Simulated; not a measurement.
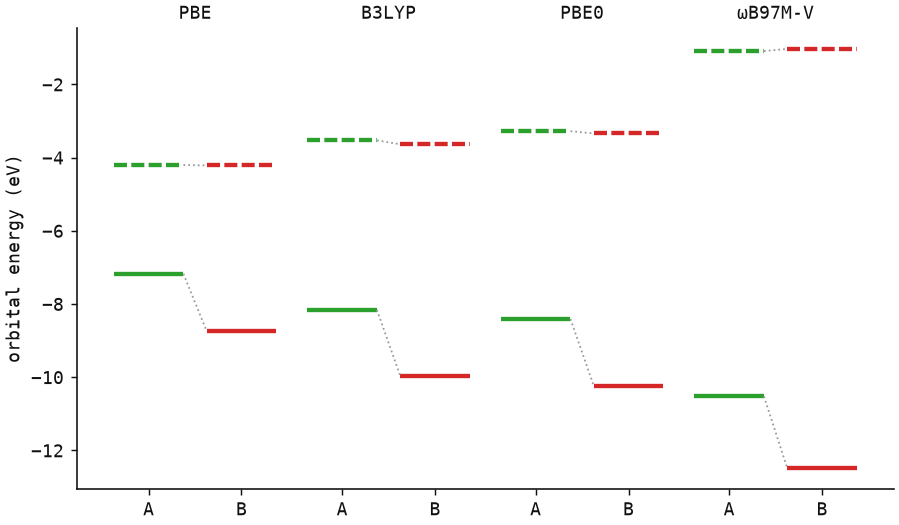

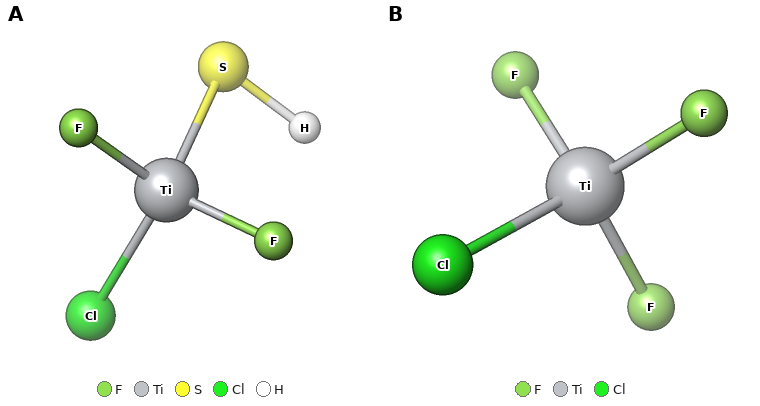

One change: A, TiHSClF₂ (SMILES [F][Ti]([F])([SH])[Cl]), becomes B, TiClF₃ (SMILES [F][Ti]([F])([F])[Cl]). SH on Ti is replaced by F. HOMO (solid) and LUMO (dashed) computed in def2-TZVPP at PBE0-D4/def2-TZVP geometries, both minima by their frequencies, gas phase.

What does the change do to HOMO and LUMO?

PBE: the HOMO falls by 1.57 eV, the LUMO hardly moves, and the separation goes from 2.97 to 4.53 eV. B3LYP: the HOMO falls by 1.79 eV, the LUMO falls by 0.10 eV, and the separation goes from 4.63 to 6.32 eV. PBE0: the HOMO falls by 1.82 eV, the LUMO falls by 0.06 eV, and the separation goes from 5.13 to 6.89 eV. ωB97M-V: the HOMO falls by 1.96 eV, the LUMO rises by 0.06 eV, and the separation goes from 9.43 to 11.45 eV.

Do the functionals agree on the effect?

Not on every direction; the HOMO shift lies between −1.96 and −1.57 eV and the LUMO shift between −0.10 and 0.06 eV, while the separations themselves differ by up to 6.9 eV between functionals.
